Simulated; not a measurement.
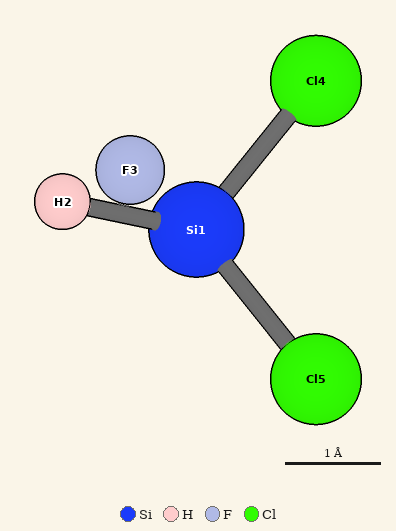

*The input geometry (ball-and-stick view, seen at a tilt; atoms are numbered from 1 in the order of the input).*

Run report: SiHCl₂F, molecular dynamics (part 1 of 3)

The run: molecular dynamics of SiHCl₂F. Method and program: RKS PBE/def2-SVPD.

It belongs to a series of runs on one base structure; here: dynamics from the highest image of the converged band. Figures and captions count atoms from 1; the log counts them from 0 in places.

## Input file
```yaml
crystal:
  periodic: [false, false, false]
  atoms:
    - { symbol: Si, position_ang: [-0.346794, 8.0e-06, 0.36945] }
    - { symbol: H, position_ang: [0.99969, 0.000127, 1.338924] }
    - { symbol: F, position_ang: [1.643486, -0.0002, 0.300931] }
    - { symbol: Cl, position_ang: [-0.842109, 1.667109, -0.78789] }
    - { symbol: Cl, position_ang: [-0.842172, -1.667044, -0.787915] }
basis:
  gaussian: { orbitals: def2-SVPD }
hamiltonian:
  xc: pbe
md:
  timestep: 0.5
  n_steps: 200
  ensemble: nve
  temperature: 100.0
  initial_velocities: maxwell_boltzmann
  seed: 2290
```

Launched with:
```bash
dft run input.yaml --threads 4 --pin off --max-ram 5120MiB --backend cpu --events-out ev --progress --plain --runs-dir out
```

## Output
```
Engine: dft, aarch64-unknown-linux-gnu
Functional definition: PBE
  parameter kappa = 0.804
  parameter beta = 0.06672455060314922
  exchange = pbe_x(kappa = kappa, mu = beta*pi^2/3)
  correlation = pbe_c(beta = beta)
1029 factors; their error is unknown
mean field evaluation 1: about -35626.3712 eV, gradient 3.5e1 eV
mean field evaluation 2: about -35599.5662 eV, gradient 1.3e2 eV
mean field evaluation 4: about -35628.4907 eV, gradient 8.7e0 eV
mean field evaluation 8: about -35628.6966 eV, gradient 1.5e-1 eV
mean field evaluation 16: about -35628.6651 eV, gradient 3.1e-5 eV
mean field -35628.66514425 eV, -1309.3292940746 hartree, gradient 3.1e-5 eV, S^2 0.000000; 0 other end points of the search recorded, 0 dependent functions left out
the calculation of the forces begins
reference -35628.66519064 eV, -1309.3292957795 hartree; 29, 29 occupied and 80, 80 virtual orbitals, 1029 factors
md step     0: t =     0.00 fs  T =   100.0 K  F+E_penalty+E_count = -35628.66514425 eV  E_kin = 0.038778 eV  conserved = -35628.62636625 eV  (27 SCF iters)
these checks for a lower state are left out or cut short: starts, cluster_reference, orbital_swaps, neighbouring_geometries, increment
1029 factors; their error is unknown
mean field -35628.66517112 eV, -1309.3292950619 hartree, gradient 8.4e-6 eV, S^2 0.000000; 0 other end points of the search recorded, 0 dependent functions left out
the calculation of the forces begins
reference -35628.66521751 eV, -1309.3292967668 hartree; 29, 29 occupied and 80, 80 virtual orbitals, 1029 factors
md step     1: t =     0.50 fs  T =   100.1 K  F+E_penalty+E_count = -35628.66517112 eV  E_kin = 0.038805 eV  conserved = -35628.62636572 eV  (32 SCF iters)
[... from here on the SCF iterations and repeated set-up lines of each step are left out, up to the last step ...]
md step     2: t =     1.00 fs  T =   100.3 K  F+E_penalty+E_count = -35628.66525057 eV  E_kin = 0.038886 eV  conserved = -35628.62636462 eV  (33 SCF iters)
md step     3: t =     1.50 fs  T =   100.7 K  F+E_penalty+E_count = -35628.66539930 eV  E_kin = 0.039036 eV  conserved = -35628.62636292 eV  (33 SCF iters)
md step     4: t =     2.00 fs  T =   101.3 K  F+E_penalty+E_count = -35628.66564378 eV  E_kin = 0.039283 eV  conserved = -35628.62636067 eV  (33 SCF iters)
md step     5: t =     2.50 fs  T =   102.3 K  F+E_penalty+E_count = -35628.66602055 eV  E_kin = 0.039663 eV  conserved = -35628.62635760 eV  (34 SCF iters)
md step     6: t =     3.00 fs  T =   103.7 K  F+E_penalty+E_count = -35628.66657800 eV  E_kin = 0.040224 eV  conserved = -35628.62635372 eV  (33 SCF iters)
md step     7: t =     3.50 fs  T =   105.8 K  F+E_penalty+E_count = -35628.66737739 eV  E_kin = 0.041028 eV  conserved = -35628.62634891 eV  (33 SCF iters)
md step     8: t =     4.00 fs  T =   108.7 K  F+E_penalty+E_count = -35628.66849509 eV  E_kin = 0.042152 eV  conserved = -35628.62634297 eV  (33 SCF iters)
md step     9: t =     4.50 fs  T =   112.7 K  F+E_penalty+E_count = -35628.67002528 eV  E_kin = 0.043690 eV  conserved = -35628.62633562 eV  (31 SCF iters)
md step    10: t =     5.00 fs  T =   118.0 K  F+E_penalty+E_count = -35628.67208398 eV  E_kin = 0.045757 eV  conserved = -35628.62632670 eV  (32 SCF iters)
md step    11: t =     5.50 fs  T =   125.1 K  F+E_penalty+E_count = -35628.67481334 eV  E_kin = 0.048498 eV  conserved = -35628.62631578 eV  (31 SCF iters)
md step    12: t =     6.00 fs  T =   134.3 K  F+E_penalty+E_count = -35628.67838787 eV  E_kin = 0.052085 eV  conserved = -35628.62630242 eV  (31 SCF iters)
md step    13: t =     6.50 fs  T =   146.3 K  F+E_penalty+E_count = -35628.68302153 eV  E_kin = 0.056735 eV  conserved = -35628.62628611 eV  (31 SCF iters)
md step    14: t =     7.00 fs  T =   161.7 K  F+E_penalty+E_count = -35628.68897617 eV  E_kin = 0.062710 eV  conserved = -35628.62626628 eV  (31 SCF iters)
md step    15: t =     7.50 fs  T =   181.4 K  F+E_penalty+E_count = -35628.69657111 eV  E_kin = 0.070329 eV  conserved = -35628.62624232 eV  (31 SCF iters)
md step    16: t =     8.00 fs  T =   206.3 K  F+E_penalty+E_count = -35628.70619365 eV  E_kin = 0.079980 eV  conserved = -35628.62621360 eV  (28 SCF iters)
md step    17: t =     8.50 fs  T =   237.6 K  F+E_penalty+E_count = -35628.71830994 eV  E_kin = 0.092130 eV  conserved = -35628.62617958 eV  (31 SCF iters)
md step    18: t =     9.00 fs  T =   276.8 K  F+E_penalty+E_count = -35628.73347541 eV  E_kin = 0.107336 eV  conserved = -35628.62613981 eV  (31 SCF iters)
md step    19: t =     9.50 fs  T =   325.6 K  F+E_penalty+E_count = -35628.75234360 eV  E_kin = 0.126249 eV  conserved = -35628.62609415 eV  (31 SCF iters)
md step    20: t =    10.00 fs  T =   385.9 K  F+E_penalty+E_count = -35628.77567152 eV  E_kin = 0.149629 eV  conserved = -35628.62604277 eV  (31 SCF iters)
md step    21: t =    10.50 fs  T =   459.9 K  F+E_penalty+E_count = -35628.80431995 eV  E_kin = 0.178334 eV  conserved = -35628.62598643 eV  (31 SCF iters)
md step    22: t =    11.00 fs  T =   550.1 K  F+E_penalty+E_count = -35628.83924592 eV  E_kin = 0.213319 eV  conserved = -35628.62592651 eV  (31 SCF iters)
md step    23: t =    11.50 fs  T =   659.2 K  F+E_penalty+E_count = -35628.88148582 eV  E_kin = 0.255621 eV  conserved = -35628.62586522 eV  (30 SCF iters)
md step    24: t =    12.00 fs  T =   789.9 K  F+E_penalty+E_count = -35628.93212633 eV  E_kin = 0.306321 eV  conserved = -35628.62580577 eV  (30 SCF iters)
md step    25: t =    12.50 fs  T =   945.1 K  F+E_penalty+E_count = -35628.99226029 eV  E_kin = 0.366508 eV  conserved = -35628.62575230 eV  (30 SCF iters)
md step    26: t =    13.00 fs  T =  1127.5 K  F+E_penalty+E_count = -35629.06292665 eV  E_kin = 0.437216 eV  conserved = -35628.62571044 eV  (30 SCF iters)
md step    27: t =    13.50 fs  T =  1339.3 K  F+E_penalty+E_count = -35629.14503267 eV  E_kin = 0.519346 eV  conserved = -35628.62568656 eV  (28 SCF iters)
md step    28: t =    14.00 fs  T =  1582.3 K  F+E_penalty+E_count = -35629.23926142 eV  E_kin = 0.613573 eV  conserved = -35628.62568846 eV  (29 SCF iters)
md step    29: t =    14.50 fs  T =  1857.3 K  F+E_penalty+E_count = -35629.34595995 eV  E_kin = 0.720235 eV  conserved = -35628.62572466 eV  (29 SCF iters)
md step    30: t =    15.00 fs  T =  2164.1 K  F+E_penalty+E_count = -35629.46501228 eV  E_kin = 0.839207 eV  conserved = -35628.62580494 eV  (30 SCF iters)
md step    31: t =    15.50 fs  T =  2500.8 K  F+E_penalty+E_count = -35629.59570515 eV  E_kin = 0.969767 eV  conserved = -35628.62593824 eV  (29 SCF iters)
md step    32: t =    16.00 fs  T =  2863.7 K  F+E_penalty+E_count = -35629.73660404 eV  E_kin = 1.110472 eV  conserved = -35628.62613181 eV  (29 SCF iters)
md step    33: t =    16.50 fs  T =  3246.9 K  F+E_penalty+E_count = -35629.88546115 eV  E_kin = 1.259074 eV  conserved = -35628.62638692 eV  (29 SCF iters)
md step    34: t =    17.00 fs  T =  3642.5 K  F+E_penalty+E_count = -35630.03920454 eV  E_kin = 1.412508 eV  conserved = -35628.62669671 eV  (29 SCF iters)
md step    35: t =    17.50 fs  T =  4041.0 K  F+E_penalty+E_count = -35630.19404392 eV  E_kin = 1.567000 eV  conserved = -35628.62704392 eV  (28 SCF iters)
md step    36: t =    18.00 fs  T =  4431.1 K  F+E_penalty+E_count = -35630.34571071 eV  E_kin = 1.718307 eV  conserved = -35628.62740336 eV  (29 SCF iters)
md step    37: t =    18.50 fs  T =  4801.8 K  F+E_penalty+E_count = -35630.48980672 eV  E_kin = 1.862060 eV  conserved = -35628.62774685 eV  (29 SCF iters)
md step    38: t =    19.00 fs  T =  5142.5 K  F+E_penalty+E_count = -35630.62219849 eV  E_kin = 1.994151 eV  conserved = -35628.62804734 eV  (28 SCF iters)
md step    39: t =    19.50 fs  T =  5444.1 K  F+E_penalty+E_count = -35630.73938306 eV  E_kin = 2.111098 eV  conserved = -35628.62828464 eV  (28 SCF iters)
md step    40: t =    20.00 fs  T =  5699.9 K  F+E_penalty+E_count = -35630.83875529 eV  E_kin = 2.210307 eV  conserved = -35628.62844824 eV  (28 SCF iters)
md step    41: t =    20.50 fs  T =  5905.9 K  F+E_penalty+E_count = -35630.91873557 eV  E_kin = 2.290198 eV  conserved = -35628.62853761 eV  (28 SCF iters)
md step    42: t =    21.00 fs  T =  6060.6 K  F+E_penalty+E_count = -35630.97875644 eV  E_kin = 2.350196 eV  conserved = -35628.62856081 eV  (29 SCF iters)
md step    43: t =    21.50 fs  T =  6164.8 K  F+E_penalty+E_count = -35631.01913263 eV  E_kin = 2.390601 eV  conserved = -35628.62853135 eV  (29 SCF iters)
md step    44: t =    22.00 fs  T =  6221.0 K  F+E_penalty+E_count = -35631.04085520 eV  E_kin = 2.412389 eV  conserved = -35628.62846602 eV  (28 SCF iters)
md step    45: t =    22.50 fs  T =  6232.8 K  F+E_penalty+E_count = -35631.04535310 eV  E_kin = 2.416972 eV  conserved = -35628.62838085 eV  (29 SCF iters)
md step    46: t =    23.00 fs  T =  6204.5 K  F+E_penalty+E_count = -35631.03426861 eV  E_kin = 2.405980 eV  conserved = -35628.62828866 eV  (29 SCF iters)
md step    47: t =    23.50 fs  T =  6140.3 K  F+E_penalty+E_count = -35631.00927855 eV  E_kin = 2.381079 eV  conserved = -35628.62819922 eV  (29 SCF iters)
md step    48: t =    24.00 fs  T =  6044.3 K  F+E_penalty+E_count = -35630.97196961 eV  E_kin = 2.343851 eV  conserved = -35628.62811813 eV  (28 SCF iters)
md step    49: t =    24.50 fs  T =  5920.2 K  F+E_penalty+E_count = -35630.92377140 eV  E_kin = 2.295724 eV  conserved = -35628.62804737 eV  (29 SCF iters)
md step    50: t =    25.00 fs  T =  5771.2 K  F+E_penalty+E_count = -35630.86593819 eV  E_kin = 2.237952 eV  conserved = -35628.62798630 eV  (29 SCF iters)
md step    51: t =    25.50 fs  T =  5600.2 K  F+E_penalty+E_count = -35630.79957179 eV  E_kin = 2.171639 eV  conserved = -35628.62793230 eV  (29 SCF iters)
md step    52: t =    26.00 fs  T =  5409.8 K  F+E_penalty+E_count = -35630.72567644 eV  E_kin = 2.097796 eV  conserved = -35628.62788051 eV  (29 SCF iters)
md step    53: t =    26.50 fs  T =  5202.5 K  F+E_penalty+E_count = -35630.64523785 eV  E_kin = 2.017414 eV  conserved = -35628.62782382 eV  (28 SCF iters)
md step    54: t =    27.00 fs  T =  4981.1 K  F+E_penalty+E_count = -35630.55931680 eV  E_kin = 1.931559 eV  conserved = -35628.62775772 eV  (29 SCF iters)
md step    55: t =    27.50 fs  T =  4748.7 K  F+E_penalty+E_count = -35630.46912640 eV  E_kin = 1.841448 eV  conserved = -35628.62767792 eV  (27 SCF iters)
md step    56: t =    28.00 fs  T =  4509.0 K  F+E_penalty+E_count = -35630.37608765 eV  E_kin = 1.748504 eV  conserved = -35628.62758358 eV  (28 SCF iters)
md step    57: t =    28.50 fs  T =  4266.2 K  F+E_penalty+E_count = -35630.28183819 eV  E_kin = 1.654361 eV  conserved = -35628.62747719 eV  (29 SCF iters)
md step    58: t =    29.00 fs  T =  4025.0 K  F+E_penalty+E_count = -35630.18818432 eV  E_kin = 1.560818 eV  conserved = -35628.62736609 eV  (28 SCF iters)
md step    59: t =    29.50 fs  T =  3790.1 K  F+E_penalty+E_count = -35630.09698017 eV  E_kin = 1.469717 eV  conserved = -35628.62726314 eV  (28 SCF iters)
md step    60: t =    30.00 fs  T =  3565.8 K  F+E_penalty+E_count = -35630.00992243 eV  E_kin = 1.382735 eV  conserved = -35628.62718733 eV  (28 SCF iters)
md step    61: t =    30.50 fs  T =  3355.2 K  F+E_penalty+E_count = -35629.92825889 eV  E_kin = 1.301096 eV  conserved = -35628.62716278 eV  (28 SCF iters)
md step    62: t =    31.00 fs  T =  3159.6 K  F+E_penalty+E_count = -35629.85242989 eV  E_kin = 1.225215 eV  conserved = -35628.62721468 eV  (28 SCF iters)
md step    63: t =    31.50 fs  T =  2976.8 K  F+E_penalty+E_count = -35629.78170085 eV  E_kin = 1.154337 eV  conserved = -35628.62736400 eV  (29 SCF iters)
md step    64: t =    32.00 fs  T =  2801.2 K  F+E_penalty+E_count = -35629.71388275 eV  E_kin = 1.086266 eV  conserved = -35628.62761689 eV  (28 SCF iters)
md step    65: t =    32.50 fs  T =  2623.5 K  F+E_penalty+E_count = -35629.64529861 eV  E_kin = 1.017348 eV  conserved = -35628.62795031 eV  (28 SCF iters)
md step    66: t =    33.00 fs  T =  2431.6 K  F+E_penalty+E_count = -35629.57121188 eV  E_kin = 0.942916 eV  conserved = -35628.62829546 eV  (28 SCF iters)
md step    67: t =    33.50 fs  T =  2213.7 K  F+E_penalty+E_count = -35629.48694767 eV  E_kin = 0.858420 eV  conserved = -35628.62852736 eV  (29 SCF iters)
md step    68: t =    34.00 fs  T =  1963.3 K  F+E_penalty+E_count = -35629.38982489 eV  E_kin = 0.761343 eV  conserved = -35628.62848215 eV  (28 SCF iters)
md step    69: t =    34.50 fs  T =  1685.6 K  F+E_penalty+E_count = -35629.28163285 eV  E_kin = 0.653626 eV  conserved = -35628.62800713 eV  (29 SCF iters)
md step    70: t =    35.00 fs  T =  1402.2 K  F+E_penalty+E_count = -35629.17079461 eV  E_kin = 0.543730 eV  conserved = -35628.62706468 eV  (29 SCF iters)
md step    71: t =    35.50 fs  T =  1152.4 K  F+E_penalty+E_count = -35629.07271109 eV  E_kin = 0.446880 eV  conserved = -35628.62583157 eV  (29 SCF iters)
md step    72: t =    36.00 fs  T =   985.5 K  F+E_penalty+E_count = -35629.00686594 eV  E_kin = 0.382158 eV  conserved = -35628.62470832 eV  (30 SCF iters)
md step    73: t =    36.50 fs  T =   945.2 K  F+E_penalty+E_count = -35628.99067651 eV  E_kin = 0.366516 eV  conserved = -35628.62416053 eV  (30 SCF iters)
md step    74: t =    37.00 fs  T =  1052.3 K  F+E_penalty+E_count = -35629.03251294 eV  E_kin = 0.408065 eV  conserved = -35628.62444810 eV  (28 SCF iters)
md step    75: t =    37.50 fs  T =  1295.4 K  F+E_penalty+E_count = -35629.12780426 eV  E_kin = 0.502348 eV  conserved = -35628.62545588 eV  (30 SCF iters)
md step    76: t =    38.00 fs  T =  1634.7 K  F+E_penalty+E_count = -35629.26067994 eV  E_kin = 0.633904 eV  conserved = -35628.62677594 eV  (29 SCF iters)
md step    77: t =    38.50 fs  T =  2016.7 K  F+E_penalty+E_count = -35629.41000398 eV  E_kin = 0.782041 eV  conserved = -35628.62796340 eV  (29 SCF iters)
md step    78: t =    39.00 fs  T =  2391.5 K  F+E_penalty+E_count = -35629.55614229 eV  E_kin = 0.927395 eV  conserved = -35628.62874733 eV  (29 SCF iters)
md step    79: t =    39.50 fs  T =  2723.8 K  F+E_penalty+E_count = -35629.68530433 eV  E_kin = 1.056225 eV  conserved = -35628.62907895 eV  (29 SCF iters)
md step    80: t =    40.00 fs  T =  2995.4 K  F+E_penalty+E_count = -35629.79060175 eV  E_kin = 1.161547 eV  conserved = -35628.62905502 eV  (28 SCF iters)
md step    81: t =    40.50 fs  T =  3202.9 K  F+E_penalty+E_count = -35629.87082222 eV  E_kin = 1.242006 eV  conserved = -35628.62881637 eV  (29 SCF iters)
md step    82: t =    41.00 fs  T =  3352.1 K  F+E_penalty+E_count = -35629.92837414 eV  E_kin = 1.299887 eV  conserved = -35628.62848672 eV  (28 SCF iters)
md step    83: t =    41.50 fs  T =  3453.6 K  F+E_penalty+E_count = -35629.96740432 eV  E_kin = 1.339255 eV  conserved = -35628.62814909 eV  (28 SCF iters)
md step    84: t =    42.00 fs  T =  3519.1 K  F+E_penalty+E_count = -35629.99249281 eV  E_kin = 1.364648 eV  conserved = -35628.62784500 eV  (28 SCF iters)
md step    85: t =    42.50 fs  T =  3559.6 K  F+E_penalty+E_count = -35630.00793766 eV  E_kin = 1.380349 eV  conserved = -35628.62758913 eV  (29 SCF iters)
md step    86: t =    43.00 fs  T =  3584.7 K  F+E_penalty+E_count = -35630.01745673 eV  E_kin = 1.390075 eV  conserved = -35628.62738136 eV  (30 SCF iters)
md step    87: t =    43.50 fs  T =  3602.3 K  F+E_penalty+E_count = -35630.02413167 eV  E_kin = 1.396916 eV  conserved = -35628.62721578 eV  (30 SCF iters)
md step    88: t =    44.00 fs  T =  3619.0 K  F+E_penalty+E_count = -35630.03046575 eV  E_kin = 1.403381 eV  conserved = -35628.62708476 eV  (30 SCF iters)
md step    89: t =    44.50 fs  T =  3639.9 K  F+E_penalty+E_count = -35630.03847706 eV  E_kin = 1.411496 eV  conserved = -35628.62698147 eV  (29 SCF iters)
md step    90: t =    45.00 fs  T =  3669.3 K  F+E_penalty+E_count = -35630.04978645 eV  E_kin = 1.422885 eV  conserved = -35628.62690125 eV  (30 SCF iters)
md step    91: t =    45.50 fs  T =  3710.5 K  F+E_penalty+E_count = -35630.06568148 eV  E_kin = 1.438840 eV  conserved = -35628.62684138 eV  (30 SCF iters)
```

The PBE/def2-SVPD dynamics run behind this (5 atoms in its input) needed 2.5 min (wall time) on 4 threads of Arm Neoverse V2, with a peak memory of 0.15 GiB. The host was shared, so the time is rough. The program was a development build.
